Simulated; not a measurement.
# Quasiparticle gap of HfS2 (1T monolayer)

How far does one-shot GW move the PBE gap of HfS2 (1T monolayer)?

Main program and level: unnamed code; PBE, then G0W0 on it, plane waves, PAW.

## Step 1: The starting structure

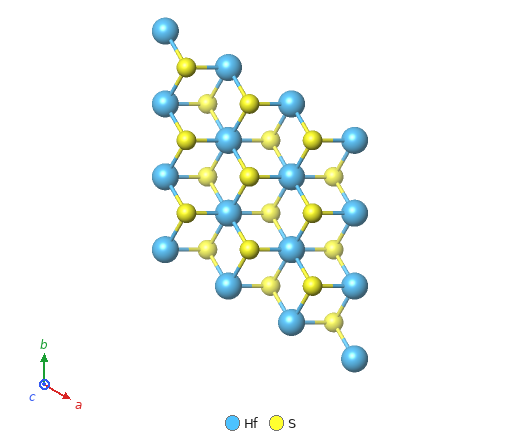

The starting structure, seen from above (hafnium blue, sulfur yellow). 3×3×1 cells are drawn. Some periodic images of atoms are drawn too.

The cell holds 3 atoms: 1 Hf and 2 S. Its edges and angles: a = 3.640 Å, b = 3.640 Å, c = 33.000 Å, α = 90.0°, β = 90.0°, γ = 120.0°. Vacuum lies along c.

The start is a generated structure, not a measured one. At the settings of the band run the largest force is still 0.07 eV/Å. Spin-orbit coupling is left out unless a step names it. The Coulomb interaction is cut off across the vacuum.

## Step 2: Relaxing the structure

Gaps follow bond lengths, so the structure is brought to rest first.

This step: DFT, PBE-D3(BJ), plane waves, PAW; PAW set soft_1.

input.yaml reads:

```yaml
crystal:
  lattice:
    - [3.64, 0.0, 0.0]
    - [-1.82, 3.1523324698, 0.0]
    - [0.0, 0.0, 33.0]
  atoms:
    - { symbol: Hf, position: [0.0, 0.0, 0.5] }
    - { symbol: S, position: [0.3333333333, 0.6666666667, 0.5439393939] }
    - { symbol: S, position: [0.6666666667, 0.3333333333, 0.4560606061] }
  periodic: [true, true, false]
kpoints:
  mp_grid: { grid: [6, 6, 1] }
hamiltonian:
  xc: pbe
  dispersion: d3bj
  pseudopotentials: { kind: paw, paw: { folder: soft_1 } }
scf:
  occupations: { method: fermi_dirac, width: 0.02 }
relax:
  f_tol: 0.01
  max_steps: 100
  cell: {}
```

The run is started by

```bash
$ dft run input.yaml --threads 3 --pin off --max-ram 92160MiB --backend cuda --events-out ev --progress --plain --runs-dir out --devices 1 --max-vram 13GiB
```

Numbers of over 12 decimals in the logs are rounded to 6 here.

The program printed:

```text
GPUs: using 1 of 1 available (devices: 1).
Engine: dft, x86_64-unknown-linux-gnu
Pseudopotentials: kind: paw
Pseudopotential: Hf, paw, valence charge 26, recommended cutoff 420 eV (normal), soft_1/Hf.paw
Pseudopotential: S, paw, valence charge 6, recommended cutoff 420 eV (normal), soft_1/S.paw
Functional definition: PBE
  parameter kappa = 0.804
  parameter beta = 0.066725
  exchange = pbe_x(kappa = kappa, mu = beta*pi^2/3)
  correlation = pbe_c(beta = beta)
device memory: the entry about to start is reckoned to put 2.9 GiB on a device that reports 57.9 GiB free (of which the cap on the GPU budget leaves the run 13.0 GiB)
GPU FFT provider: cuFFT
GPU libraries: cuBLAS 13.8.2, cuFFT 12.4.0, cuSOLVER 12.3.4
Crystal: 3 atoms, lattice volume = 378.658 Å³
Basis set: ecut = 420 eV, 7311 PW (Γ), exchange–correlation on 50×50×450 points (8 copies of the dense FFT grid, shifted against one another)
Bands: 23, of which v1, the nominal top of the filled ones, is band 19 counted from 1 (18 counted from 0)
Symmetry: 12 space group operations
Space group: P-3m1 (ITA 164), of the structure as read, at distance tolerance 7.2e-5 Å
k-points: 7 of 36
Non-local potential: Hf, projectors of the file, l = 0: 3, l = 1: 2, l = 2: 2, l = 3: 3
Non-local potential: S, projectors of the file, l = 0: 2, l = 1: 2, l = 2: 1
PAW form: soft (Blöchl's): semilocal exchange-correlation on the pseudo side does not see the compensation charge
PAW one-centre angular grid: Hf, 590 points (default); XC on 64 Gauss nodes
PAW one-centre angular grid: S, 110 points (default); XC on 64 Gauss nodes
Initial density: superposition of atomic densities (neutral atoms: chi_scale 0, normalization atom)
Initial wavefunctions: pseudopotential atomic-orbital guess
GPU buffer pool allocated for 140625 grid points (all kernels)
GPU transforms: local potential and band sums: pruned to the plane-wave sphere, on 25×25×225
Functional: x = pbe(κ = 0.804, μ = 0.219515), c = pbe(β = 0.066725)
SCF iter   1: F=—  HF=-17532.634914 eV  |F-HF|=—  |Δ(HF+E_count)|=         —  Δρ=2.26e-2  dr2=3.16e0  ethr=3.10e-3  ⟨swp⟩=16.0  Hψ=1301  notcnv=0
preconditioner: auto → Resta (q_TF=auto, 1.860 Å⁻¹)  ε∞=1.8  [insulator: Δε(μ)=2.249 eV  Ē_g=11.531 eV  σ=0.020 eV  W_gap=1.00  n_scr=18 (ndim 8)  ℏωp=10.5 eV  f_vac=0.795  D(μ)=0.00/eV (n_scr^D=0)  ε∞_Penn≈1.8  vacuum switching on, ρ_ref=9.6e-3 e/Å³]
SCF iter   2: F=—  HF=-17531.793442 eV  |F-HF|=—  |Δ(HF+E_count)|=   8.41e-1  Δρ=9.21e-3  dr2=4.44e-1  ethr=3.10e-3  ⟨swp⟩=4.0  Hψ=448  notcnv=0
SCF iter   3: F=—  HF=-17531.721556 eV  |F-HF|=—  |Δ(HF+E_count)|=   7.19e-2  Δρ=4.80e-3  dr2=9.39e-2  ethr=1.17e-3  ⟨swp⟩=4.3  Hψ=441  notcnv=0
SCF iter   4: F=—  HF=-17531.712944 eV  |F-HF|=—  |Δ(HF+E_count)|=   8.61e-3  Δρ=2.27e-3  dr2=1.47e-2  ethr=2.47e-4  ⟨swp⟩=3.3  Hψ=378  notcnv=0
SCF iter   5: F=—  HF=-17531.713966 eV  |F-HF|=—  |Δ(HF+E_count)|=   1.02e-3  Δρ=5.30e-4  dr2=9.25e-4  ethr=3.88e-5  ⟨swp⟩=3.4  Hψ=334  notcnv=0
SCF iter   6: F=—  HF=-17531.713960 eV  |F-HF|=—  |Δ(HF+E_count)|=   5.77e-6  Δρ=1.20e-4  dr2=4.17e-5  ethr=2.44e-6  ⟨swp⟩=3.3  Hψ=359  notcnv=0
SCF iter   7: F=—  HF=-17531.714106 eV  |F-HF|=—  |Δ(HF+E_count)|=   1.46e-4  Δρ=3.66e-5  dr2=4.01e-6  ethr=1.10e-7  ⟨swp⟩=3.1  Hψ=376  notcnv=0
SCF iter   8: F=—  HF=-17531.714105 eV  |F-HF|=—  |Δ(HF+E_count)|=   1.18e-6  Δρ=8.97e-6  dr2=2.27e-7  ethr=1.06e-8  ⟨swp⟩=3.1  Hψ=360  notcnv=0
SCF iter   9: F=-17531.714105 eV  HF=-17531.714105 eV  |F-HF|=1.09e-8  |Δ(HF+E_count)|=   7.82e-8  Δρ=2.20e-6  dr2=1.85e-8  ethr=2.63e-10  ⟨swp⟩=7.4  Hψ=863  notcnv=0
SCF 1 converged in 9 iterations: F = -17531.714105 eV  dr2 = 1.85e-8
  greatest PAW one-centre occupation: 0.999 electrons in one spin orbital (limit 2), on the Hf atom at site 0 (counted from 0), in its partial waves of l = 0
relax step   1: F+E_penalty+E_count = -17531.71410469 eV  Δ(F+E_penalty+E_count) = +0.000e0 eV  max|allowed force component| = 5.918e-2 eV/Å  Δτ_max = 0.0000 Å  P = -0.611 N/m  Ω = 378.658 Å³  fix = [c, alpha, beta]  reactions: c -0.000 N/m  (9 SCF iters, dr2 threshold 1.00e-7 eV, accepted)
[...]
relax step   2: F+E_penalty+E_count = -17531.71607105 eV  Δ(F+E_penalty+E_count) = -1.966e-3 eV  max|allowed force component| = 3.789e-2 eV/Å  Δτ_max = 0.0008 Å  P = +0.045 N/m  Ω = 375.275 Å³  energy of the carried Pulay correction = +1.217e-4 eV  fix = [c, alpha, beta]  reactions: c +0.000 N/m  (6 SCF iters, dr2 threshold 3.00e-7 eV, accepted)
[...]
relax step   3: F+E_penalty+E_count = -17531.71609700 eV  Δ(F+E_penalty+E_count) = -2.595e-5 eV  max|allowed force component| = 3.297e-2 eV/Å  Δτ_max = 0.0079 Å  P = +0.009 N/m  Ω = 374.318 Å³  energy of the carried Pulay correction = +1.563e-4 eV  fix = [c, alpha, beta]  (5 SCF iters, dr2 threshold 8.97e-8 eV, rejected (line search))
[...]
relax step   4: F+E_penalty+E_count = -17531.71621399 eV  Δ(F+E_penalty+E_count) = -1.429e-4 eV  max|allowed force component| = 4.804e-5 eV/Å  Δτ_max = 0.0038 Å  P = -0.001 N/m  Ω = 374.961 Å³  energy of the carried Pulay correction = +1.331e-4 eV  fix = [c, alpha, beta]  reactions: c -0.000 N/m  (8 SCF iters, accepted)
[...]
relax step   5: F+E_penalty+E_count = -17531.71607784 eV  Δ(F+E_penalty+E_count) = +1.362e-4 eV  max|allowed force component| = 7.206e-5 eV/Å  Δτ_max = 0.0000 Å  P = -0.002 N/m  Ω = 374.961 Å³  fix = [c, alpha, beta]  reactions: c -0.000 N/m  stress off target by 1.86e-3 N/m on what of the cell is left free  SCF on the basis re-selected at this cell (its energy is not comparable with the rows above)  (8 SCF iters)
basis re-selected at this cell: Δ(F+E_penalty+E_count) = +1.362e-4 eV, ΔP = -0.001 N/m vs the last step (what re-selecting the basis moved, of the pressure what is left beyond the Pulay correction that the steps carried, after the strain that the cell walked since its last selection, with what the two solves' SCF thresholds leave and, on support functions, any second-order correction that the steps lacked; it is no m [...]
SCF converged after 8 iterations
Free energy (F): -17531.716078 eV
Harris-Foulkes:  -17531.716078 eV  (|F-HF|=1.09e-10)
Internal energy: -17531.716078 eV  (E = F + TS)
E sigma→0 (E₀):  -17531.716078 eV
Fermi energy:    -5.736036 eV
--- Per-component energies (eV) ---
  E_band       = -790.054052
  E_kinetic    = 615.966954
  E_local      = -89878.990443  (includes V_loc(G=0)·N_el)
  E_nonlocal   = 130.049933
  E_hartree    = 44420.563522
  E_xc         = -443.790669
  E_vxc        = -419.383647  (∫ρ·V_xc dr)
  E_paw        = -8914.804383  (= ΣΔE_a)
  E_vpaw       = -78.823989  (= ΣTr[D̂ρ^β])
  E_aug_tail   = 0.000081  (compensation charges beyond the density's cutoff)
  E_ewald      = 36539.972744
  E_disp       = -0.683815  (pairwise vdW)
  E_smearing   = -0.000000  (= −TS)
  E_closure    = -0.000000  (closes the sum)
  Σ components = -17531.716078   (vs F -17531.716078, Δ=0.00e0)
--- Forces (eV/Å), atoms counted from 1 ---
  atom   1  Hf     0.00000000     0.00000000     0.00000000
  atom   2  S      0.00000000     0.00000000     0.00007206
  atom   3  S      0.00000000    -0.00000000    -0.00007206
  max |Σ_I F_I| component: 1.85e-17 eV/Å
--- 2D stress c σ (N/m, compression-positive) ---
       -0.001855      -0.000000       0.000000
        0.000000      -0.001855       0.000000
        0.000000       0.000000       0.000000
  P = ½ c Tr σ = -0.0019 N/m
--- Band table (eV; the first three rows and the last of 7) ---
  k-point 0: bands = [... 15 lower, -8.9666, -7.2548, -6.3414, -6.3414, -4.2908, -4.2908, -3.5763, -1.0338]
  k-point 1: bands = [... 15 lower, -8.8205, -7.8625, -6.9288, -6.8541, -4.4290, -3.5148, -3.0522, -1.4609]
  k-point 2: bands = [... 15 lower, -8.8885, -8.7048, -7.3858, -7.2490, -4.9391, -2.6014, -2.3729, -0.6274]
  k-point 6: bands = [... 15 lower, -9.7984, -8.2332, -8.2332, -8.1521, -3.5361, -2.7290, -2.7290, -0.4103]
--- Relaxed structure (4 steps of the walk, 3 accepted, 1 SCFs on fresh bases) ---
  F+E_penalty+E_count = -17531.71607784 eV   max|allowed force component| = 7.206e-5 eV/Å   (the final SCF, on the basis selected at the relaxed cell)
  cell:  # Å, volume = 374.9605 Å³
    - [3.622184, 0.0, 0.0]
    - [-1.811092, 3.136903, 0.0]
    - [0.0, 0.0, 33.0]
  atoms:
    - { symbol: Hf, position: [0, 0, 0.500000] }
    - { symbol: S, position: [0.333333, 0.666667, 0.544031] }
    - { symbol: S, position: [0.666667, 0.333333, 0.455969] }
```

It took 13 s on 1 × NVIDIA H100 80GB HBM3 (shared by 6 runs) with 3 threads of AMD EPYC 7R13 (Zen 3), shared host; peak memory 1 GiB.

The steps of the relaxation:

```
step  energy less that of the first step (eV)  largest force component (eV/Å)  volume (Å³)
   1                                   0.0000                          0.0592       378.66
   2                                  -0.0020                          0.0379       375.27
   3                                  -0.0020                          0.0330       374.32
   4                                  -0.0021                          0.0000       374.96
  5*                                  -0.0020                          0.0001       374.96
```

Relaxation steps marked * repeat the geometry before them on a plane-wave basis chosen anew for their cell, so energy and pressure can jump there. Relaxation step 3 was tried and not accepted.

Forces are held to the 12 operations that the run works with; a distortion that breaks them can't arise in this run.

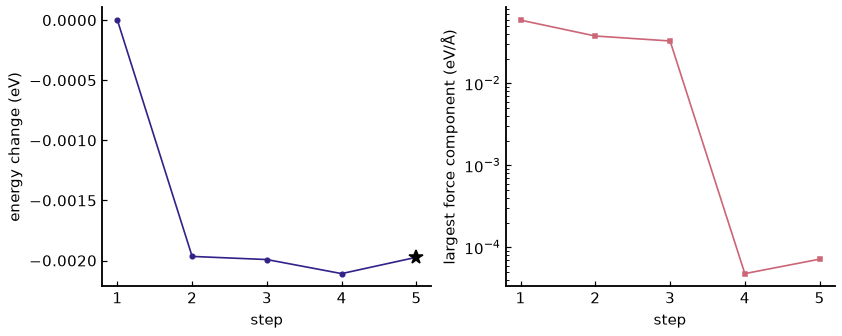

Energy and largest force along the relaxation. Stars mark steps on a basis chosen anew.

```
cell as run  before  after  change
      a (Å)   3.640  3.622  -0.5 %
      b (Å)   3.640  3.622  -0.5 %
```

The relaxed structure:

```xyz
3
Lattice="3.6222 0.0000 0.0000 -1.8111 3.1369 0.0000 0.0000 0.0000 33.0000" Properties=species:S:1:pos:R:3
Hf    0.0000    0.0000   16.5000
S     0.0000    2.0913   17.9530
S     1.8111    1.0456   15.0470
```

## Step 3: The PBE band structure

Levels along a band path, at the cheap level, show where the edges lie and whether the meshes to come will hold them.

This step: DFT, PBE, plane waves, PAW; PAW set soft_1.

The cell differs from the one that the last finished run ended in (c 33.000 → 29.000 Å).

input.yaml reads:

```yaml
crystal:
  lattice:
    - [3.6221838344, 0.0, 0.0]
    - [-1.8110919172, 3.1369032178, 0.0]
    - [0.0, 0.0, 29.0]
  atoms:
    - { symbol: Hf, position: [0.0, 0.0, 0.5] }
    - { symbol: S, position: [0.3333333333, 0.6666666667, 0.5501038486] }
    - { symbol: S, position: [0.6666666667, 0.3333333333, 0.4498961514] }
  periodic: [true, true, false]
kpoints:
  mp_grid: { grid: [6, 6, 1] }
  band_path:
    path:
      - [0, 0, 0]
      - [0.5, 0, 0]
      - [0.3333333333333, 0.3333333333333, 0]
      - [0, 0, 0]
    npoints: 10
hamiltonian:
  xc: pbe
  pseudopotentials: { kind: paw, paw: { folder: soft_1 } }
scf:
  occupations: { method: fermi_dirac, width: 0.02 }
  n_extra_bands: 5
output:
  eigenvalues: true
  forces: true
  stress: true
  write_density: true
  write_potential: true
  elf: true
  volumetric_format: npy
```

The program printed:

```text
[...]
GPUs: using 1 of 1 available (devices: 1).
[...]
GPU FFT provider: cuFFT
GPU libraries: cuBLAS 13.8.2, cuFFT 12.4.0, cuSOLVER 12.3.4
Crystal: 3 atoms, lattice volume = 329.511 Å³
Basis set: ecut = 420 eV, 6337 PW (Γ), exchange–correlation on 50×50×400 points (8 copies of the dense FFT grid, shifted against one another)
Bands: 24, of which v1, the nominal top of the filled ones, is band 19 counted from 1 (18 counted from 0)
Symmetry: 12 space group operations
[...]
k-points: 7 of 36
[...]
GPU buffer pool allocated for 125000 grid points (all kernels)
[...]
SCF iter   1: F=—  HF=-17531.936076 eV  |F-HF|=—  |Δ(HF+E_count)|=         —  Δρ=2.41e-2  dr2=3.10e0  ethr=3.10e-3  ⟨swp⟩=16.3  Hψ=1419  notcnv=0
[...]
SCF iter   9: F=-17531.032270 eV  HF=-17531.032270 eV  |F-HF|=5.56e-8  |Δ(HF+E_count)|=   1.61e-7  Δρ=3.32e-6  dr2=6.80e-8  ethr=2.63e-10  ⟨swp⟩=26.4  Hψ=2232  notcnv=0
SCF 1 converged in 9 iterations: F = -17531.032270 eV  dr2 = 6.80e-8
[...]
NSCF: frozen V_eff on 31 k-points, pencils in batches of 32, up to order 108
WARN: The input density's exchange-correlation potential varies sharply where the density is thin. Do not read a vacuum level from v_tot or v_xc, or from such a field of the output density. On a cell that repeats whose density bears no net charge and no dipole along the vacuum's axis use v_es (v_loc + v_h of the components); under efield.dipole_correction with no amplitude use v_es + v_field, which holds any external [...]
SCF converged after 9 iterations
Free energy (F): -17531.032270 eV
[...]
Internal energy: -17531.032270 eV  (E = F + TS)
E sigma→0 (E₀):  -17531.032270 eV
Fermi energy:    -5.735964 eV
[...]
--- Forces (eV/Å), atoms counted from 1 ---
  atom   1  Hf     0.00000000     0.00000000     0.00000000
  atom   2  S     -0.00000000    -0.00000000     0.07279974
  atom   3  S      0.00000000     0.00000000    -0.07279974
  max |Σ_I F_I| component: 1.39e-17 eV/Å
--- 2D stress c σ (N/m, compression-positive) ---
        1.066922       0.000000       0.000000
        0.000000       1.066922       0.000000
        0.000000       0.000000       0.000000
  P = ½ c Tr σ = 1.0669 N/m
--- Band table (eV; the first three rows and the last of 7) ---
  k-point 0: bands = [... 15 lower, -8.9665, -7.2547, -6.3413, -6.3413, -4.2906, -4.2906, -3.5761, -1.0336, ... 1 higher]
  k-point 1: bands = [... 15 lower, -8.8204, -7.8624, -6.9288, -6.8540, -4.4289, -3.5147, -3.0521, -1.4608, ... 1 higher]
  k-point 2: bands = [... 15 lower, -8.8884, -8.7047, -7.3857, -7.2490, -4.9390, -2.6012, -2.3728, -0.6273, ... 1 higher]
  k-point 6: bands = [... 15 lower, -9.7984, -8.2331, -8.2331, -8.1521, -3.5359, -2.7288, -2.7288, -0.4102, ... 1 higher]
```

The job ended after 4.2 s (1 × NVIDIA H100 80GB HBM3 (shared by 6 runs) with 3 threads; peak memory 1 GiB).

Numbers from this step:

```yaml
filled_bands: 19
gap: 1.219 eV
valence_top_at: Γ
conduction_bottom_at: M
least_direct_gap: 2.051 eV
cell_height: 29.00 Å
thickness_between_outer_atoms: 2.906 Å
ionisation_potential_top_face: 6.341 eV
electron_affinity_top_face: 5.122 eV
```

The gap is indirect, with the least direct gap 0.83 eV higher.

The electronic bands at the labelled points (eV, zero at the top of the highest nominally filled band):

```
point  band 16  band 17  band 18  band 19  band 20  band 21  band 22  band 23
    Γ    -2.63    -0.91     0.00     0.00     2.05     2.05     2.77     5.31
    M    -2.43    -2.33    -1.31    -1.05     1.22     4.14     4.23     6.24
    K    -3.46    -1.89    -1.89    -1.81     2.81     3.61     3.61     5.93
    Γ    -2.63    -0.91     0.00     0.00     2.05     2.05     2.77     5.31
```

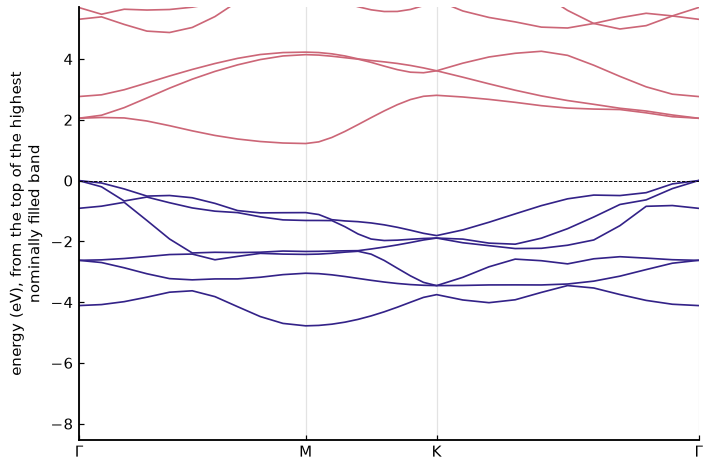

Electronic bands along the path; lines of filled and empty bands in two colours.

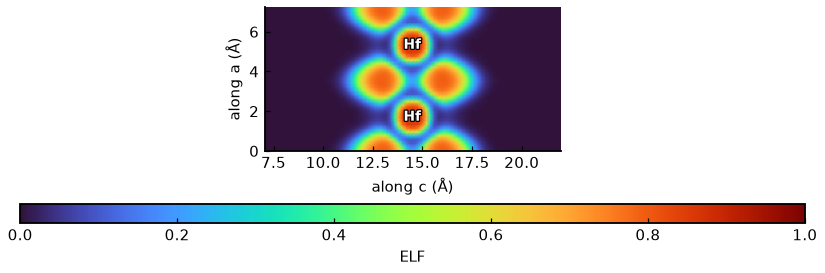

ELF in the ca plane at fractional y = 0.000, with atoms of Hf within 0.2 Å of it. It is the smooth field of the valence electrons, not physical close to the nuclei. The map starts off the cell's origin, so that atoms lie inside it. The far vacuum is left out of the map.

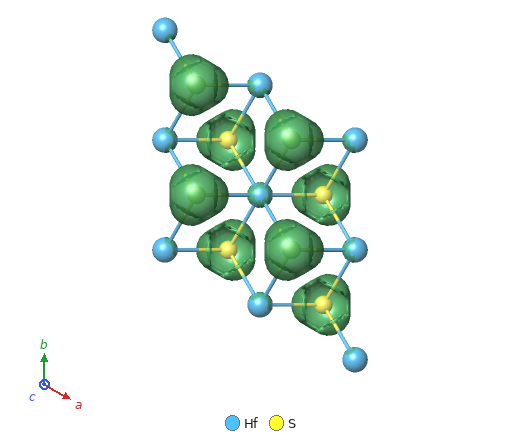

Surface of ELF = 0.84. 2×2×1 cells are drawn.

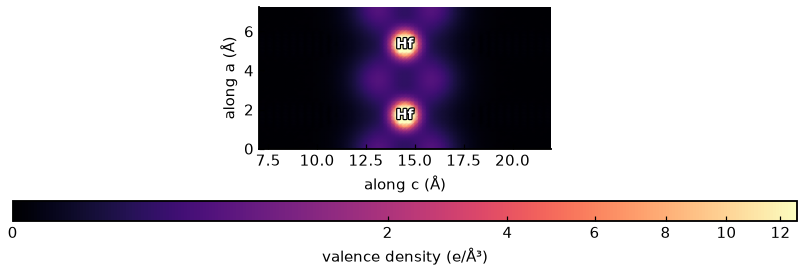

Valence density in the ca plane at fractional y = 0.000, with atoms of Hf within 0.2 Å of it. It is the smooth field of the valence electrons, not physical close to the nuclei. The map starts off the cell's origin, so that atoms lie inside it. The colour scale is stretched toward low values. The far vacuum is left out of the map.

(Continued in part 2 of 2.)

[Paths, hosts, dates, memory and timing lines, banners, echoed tables and standing remarks are left out of the program output.]

[Logs are printed without paths, hosts, clocks, repeated set-up lines and the standing remarks that a program may print on its own settings, such as how far it seeks lower states.]

[Runs of the session that timed out or met a known fault of the program may be left out.]

[Cells called generated may have been cut or substituted from an entry of the Crystallography Open Database or the Materials Project.]

[Hosts, paths, dates, database ids (printed as entryN), source tags and the programs' standing remarks are cut or masked in the printed files.]
